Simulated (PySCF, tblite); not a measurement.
# ZnH3F3 (+2), an ion with solvent molecules as drawn: NMR shifts, interaction energy, infrared bands, spin-spin couplings and electronic excitations, part 3 of 3

tblite 0.8.0 and PySCF 2.14.0. Atoms count from 0, parts from 1.

### Step 8. J couplings: B3LYP/pcSseg-1+pcJ-1

The job: settings as JSON, then the geometry in Å.

```
{"job": {"kind": "j", "xc": "B3LYP", "basis": "pcJ-1"}, "charge": 2, "multiplicity": 1, "parts": [{"atoms": "0-0", "charge": 2, "multiplicity": 1}, {"atoms": "1-2", "charge": 0, "multiplicity": 1}, {"atoms": "3-4", "charge": 0, "multiplicity": 1}, {"atoms": "5-6", "charge": 0, "multiplicity": 1}]}
Zn     4.124570   -15.001753     9.435383
F      3.163221   -16.353008     8.997945
H     -9.839942    20.749664   -16.390441
F     -9.071199    21.096216   -16.859810
H     -8.638942    20.447614   -17.429137
F      5.210060   -13.477449     9.912747
H      5.131720   -12.548515    10.041685
```

Level: B3LYP/pcJ-1 Zn:pcSseg-1 indirect spin-spin coupling, non-relativistic, gas phase.

Standard output:

```text
coarse grid: 30760 points
cycle   1  E = -2079.6667187282  dE =  5.698e-01  |g| = 1.351e+00  |ddm| = 2.242e+00
cycle   2  E = -2078.1091921381  dE =  1.558e+00  |g| = 3.555e+00  |ddm| = 2.898e+00
cycle   3  E = -2079.8271001188  dE = -1.718e+00  |g| = 6.465e-01  |ddm| = 2.511e+00
cycle   4  E = -2079.8723364050  dE = -4.524e-02  |g| = 2.296e-01  |ddm| = 4.174e-01
cycle   5  E = -2079.8782280827  dE = -5.892e-03  |g| = 4.153e-02  |ddm| = 7.481e-02
cycle   6  E = -2079.8784474302  dE = -2.193e-04  |g| = 2.105e-02  |ddm| = 2.179e-02
cycle   7  E = -2079.8785027193  dE = -5.529e-05  |g| = 2.548e-03  |ddm| = 9.674e-03
cycle   8  E = -2079.8785036633  dE = -9.441e-07  |g| = 4.991e-04  |ddm| = 1.689e-03
final grid: 63968 points
cycle   9  E = -2079.8784884976  dE = -8.790e-08  |g| = 7.720e-04  |ddm| = 8.286e-04
cycle  10  E = -2079.8784883169  dE =  1.807e-07  |g| = 1.356e-03  |ddm| = 1.090e-03
cycle  11  E = -2079.8784885754  dE = -2.585e-07  |g| = 1.848e-04  |ddm| = 7.932e-04
cycle  12  E = -2079.8784885800  dE = -4.563e-09  |g| = 2.400e-05  |ddm| = 1.031e-04
cycle  13  E = -2079.8784885800  dE = -3.865e-11  |g| = 1.360e-05  |ddm| = 1.053e-05
converged SCF energy = -2079.8784885800

Indirect spin-spin couplings (Hz)
  i      j    bonds     total        FC       PSO       DSO        SD
  1 F    5 F    2   -217.249  -123.150   -91.522    -4.730     2.153
  1 F    6 H    3     -4.039    -2.627     2.250    -3.755     0.092
  2 H    3 F    1    572.180   490.033    93.276    -0.341   -10.788
  2 H    4 H    2     -0.417    -0.125     9.566   -10.129     0.271
  3 F    4 H    1    571.898   489.790    93.247    -0.340   -10.799
  5 F    6 H    1    646.163   517.985   133.595     2.459    -7.876

== part 2 alone, relaxed ==
coarse grid: 1712 points
cycle   1  E = -100.3928334032  dE = -3.062e-02  |g| = 5.286e-01  |ddm| = 6.932e-01
cycle   2  E = -100.3653835152  dE =  2.745e-02  |g| = 7.300e-01  |ddm| = 5.187e-01
cycle   3  E = -100.4351295996  dE = -6.975e-02  |g| = 2.142e-02  |ddm| = 2.796e-01
cycle   4  E = -100.4351939727  dE = -6.437e-05  |g| = 4.180e-03  |ddm| = 1.049e-02
cycle   5  E = -100.4351959591  dE = -1.986e-06  |g| = 7.824e-05  |ddm| = 1.448e-03
final grid: 16976 points
cycle   6  E = -100.4417514529  dE = -4.267e-05  |g| = 2.764e-03  |ddm| = 5.271e-03
cycle   7  E = -100.4417509010  dE =  5.520e-07  |g| = 3.419e-03  |ddm| = 2.291e-03
cycle   8  E = -100.4417523625  dE = -1.462e-06  |g| = 1.375e-04  |ddm| = 1.284e-03
cycle   9  E = -100.4417523644  dE = -1.943e-09  |g| = 9.878e-06  |ddm| = 4.712e-05
cycle  10  E = -100.4417523645  dE = -1.431e-11  |g| = 1.108e-06  |ddm| = 5.314e-06
converged SCF energy = -100.4417523645

Indirect spin-spin couplings (Hz)
  i      j    bonds     total        FC       PSO       DSO        SD
  0 F    1 H    1    365.079   153.474   218.341     0.320    -7.057
```

Wall time 9.5 s (1 thread of AMD EPYC 9R45, shared host); peak memory 0.71 GiB.

Couplings of 1 Hz or more over one to four bonds, nine at most for each number (isotopes 19F, 1H):

| pair | bonds | J (Hz) | Fermi contact (Hz) |
| --- | --- | --- | --- |
| F5–H6 | 1 | 646.2 | 518.0 |
| H2–F3 | 1 | 572.2 | 490.0 |
| F3–H4 | 1 | 571.9 | 489.8 |
| F1–F5 | 2 | -217.2 | -123.2 |
| F1–H6 | 3 | -4.0 | -2.6 |

The response was solved for the nuclei of F, H alone, so couplings that need other nuclei can be missing.

Quadrupole couplings from the field gradients of the same density:

| atom | isotope | eQq/h (MHz) | η |
| --- | --- | --- | --- |
| Zn0 | 67Zn | -45.5 | 0.03 |

### Step 9. TDDFT and polarisability: CAM-B3LYP/def2-SVPD

The job: settings as JSON, then the geometry in Å.

```
{"job": {"kind": "uv", "xc": "CAM-B3LYP", "basis": "def2-SVPD", "nstates": 6, "ntriplets": 2}, "charge": 2, "multiplicity": 1, "parts": [{"atoms": "0-0", "charge": 2, "multiplicity": 1}, {"atoms": "1-2", "charge": 0, "multiplicity": 1}, {"atoms": "3-4", "charge": 0, "multiplicity": 1}, {"atoms": "5-6", "charge": 0, "multiplicity": 1}]}
Zn     4.124570   -15.001753     9.435383
F      3.163221   -16.353008     8.997945
H     -9.839942    20.749664   -16.390441
F     -9.071199    21.096216   -16.859810
H     -8.638942    20.447614   -17.429137
F      5.210060   -13.477449     9.912747
H      5.131720   -12.548515    10.041685
```

Level: TDDFT CAM-B3LYP/def2-SVPD, vertical, gas phase, core orbitals frozen in the response.

Standard output:

```text
coarse grid: 30760 points
cycle   1  E = -2079.4619683664  dE =  4.925e-01  |g| = 8.603e-01  |ddm| = 2.544e+00
cycle   2  E = -2079.2694999604  dE =  1.925e-01  |g| = 1.438e+00  |ddm| = 1.755e+00
cycle   3  E = -2079.5917449964  dE = -3.222e-01  |g| = 1.930e-01  |ddm| = 1.166e+00
cycle   4  E = -2079.5966790391  dE = -4.934e-03  |g| = 8.466e-02  |ddm| = 1.540e-01
cycle   5  E = -2079.5976434141  dE = -9.644e-04  |g| = 8.707e-03  |ddm| = 4.918e-02
cycle   6  E = -2079.5976579634  dE = -1.455e-05  |g| = 9.666e-04  |ddm| = 7.927e-03
cycle   7  E = -2079.5976587498  dE = -7.864e-07  |g| = 7.238e-04  |ddm| = 3.218e-03
final grid: 63968 points
cycle   8  E = -2079.5975912882  dE = -9.607e-08  |g| = 8.803e-04  |ddm| = 1.396e-03
cycle   9  E = -2079.5975912183  dE =  6.993e-08  |g| = 1.136e-03  |ddm| = 1.236e-03
cycle  10  E = -2079.5975914093  dE = -1.909e-07  |g| = 1.076e-04  |ddm| = 6.455e-04
cycle  11  E = -2079.5975914113  dE = -1.995e-09  |g| = 2.765e-05  |ddm| = 9.942e-05
cycle  12  E = -2079.5975914116  dE = -3.870e-10  |g| = 5.973e-06  |ddm| = 6.479e-05
converged SCF energy = -2079.5975914116

Static polarisability (au): isotropic 21.877, principal 17.818 19.592 28.222

Singlet excitations
state   eV       nm        f      main configurations
  1   5.2925    234.3   0.01174   H->L 0.96
  2   5.2970    234.1   0.01194   H-1->L 0.96
  3   6.9958    177.2   0.08243   H-2->L 0.85
  4   8.6620    143.1   0.00000   H->L+3 0.82, H-1->L+4 0.12
  5   8.7523    141.7   0.00026   H-1->L+3 0.49, H->L+4 0.46
  6   8.7716    141.3   0.00000   H-1->L+4 0.85, H->L+3 0.12

Triplet excitations (Tamm-Dancoff, eV): 4.8801 4.8830

== part 2 alone, relaxed ==
coarse grid: 1712 points
cycle   1  E = -100.3095987802  dE = -7.938e-02  |g| = 4.322e-01  |ddm| = 9.646e-01
cycle   2  E = -100.3004630046  dE =  9.136e-03  |g| = 5.295e-01  |ddm| = 5.321e-01
cycle   3  E = -100.3429213111  dE = -4.246e-02  |g| = 2.563e-02  |ddm| = 2.652e-01
cycle   4  E = -100.3430115844  dE = -9.027e-05  |g| = 2.784e-03  |ddm| = 1.656e-02
cycle   5  E = -100.3430130191  dE = -1.435e-06  |g| = 2.939e-04  |ddm| = 3.464e-03
final grid: 16976 points
cycle   6  E = -100.3516270073  dE = -1.000e-05  |g| = 1.521e-03  |ddm| = 6.583e-03
cycle   7  E = -100.3516270181  dE = -1.076e-08  |g| = 1.687e-03  |ddm| = 1.466e-03
cycle   8  E = -100.3516274455  dE = -4.275e-07  |g| = 1.018e-04  |ddm| = 8.862e-04
cycle   9  E = -100.3516274492  dE = -3.645e-09  |g| = 1.458e-05  |ddm| = 9.566e-05
cycle  10  E = -100.3516274493  dE = -9.263e-11  |g| = 2.658e-06  |ddm| = 1.925e-05
converged SCF energy = -100.3516274493

Static polarisability (au): isotropic 5.534, principal 5.071 5.071 6.459

Singlet excitations
state   eV       nm        f      main configurations
  1  10.1168    122.6   0.03175   H->L 0.76, H-1->L 0.23
  2  10.1168    122.6   0.03175   H-1->L 0.76, H->L 0.23
  3  13.9705     88.7   0.13326   H-2->L 0.81, H->L+3 0.08, H-1->L+2 0.08
  4  14.0456     88.3   0.00000   H->L+2 0.49, H-1->L+3 0.49
  5  14.1217     87.8   0.00000   H-1->L+2 0.46, H->L+3 0.46
  6  14.1218     87.8   0.00000   H-1->L+3 0.46, H->L+2 0.46

Triplet excitations (Tamm-Dancoff, eV): 9.6060 9.6060
```

It took 5.4 s on 1 thread of AMD EPYC 9R45, shared host; peak memory 0.6 GiB.

The orbitals next to the gap, with their largest atomic shares:

| orbital | eV | atoms |
| --- | --- | --- |
| HOMO−3 | -23.06 | F5 84 %, Zn0 12 % |
| HOMO−2 | -18.86 | F1 82 %, Zn0 16 % |
| HOMO−1 | -17.85 | F1 94 %, Zn0 5 % |
| HOMO | -17.85 | F1 94 %, Zn0 5 % |
| LUMO | -8.48 | Zn0 56 %, F5 21 %, F1 17 % |
| LUMO+1 | -8.01 | F3 40 %, H4 30 %, H2 30 % |
| LUMO+2 | -5.66 | F3 42 %, H2 29 %, H4 29 % |

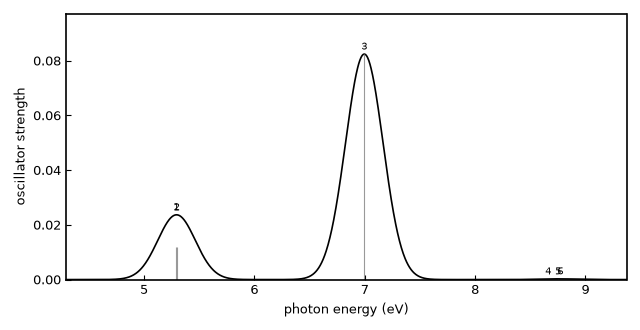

Absorption spectrum from the 6 singlet states computed; above the last one it falls off for lack of states. Lines are broadened to a width of 0.40 eV (Gaussian).

Ground-state properties from the same run:

| property | computed |
| --- | --- |
| polarisability (Å³) | 3.24 |
| HOMO–LUMO gap (eV) | 9.37 |
| −ε(HOMO) (eV) | 17.85 |

### Step 10. Outcome

This closing draws on all 3 parts.

| quantity | value |
| --- | --- |
| result | none: the parts fell into pieces |
| runs | 8, of which 2 failed and 0 ended on unsound input |

**Reading.** In the geometry given, the parts are in pieces far apart, so the numbers above describe no complex, and none is carried into the results.
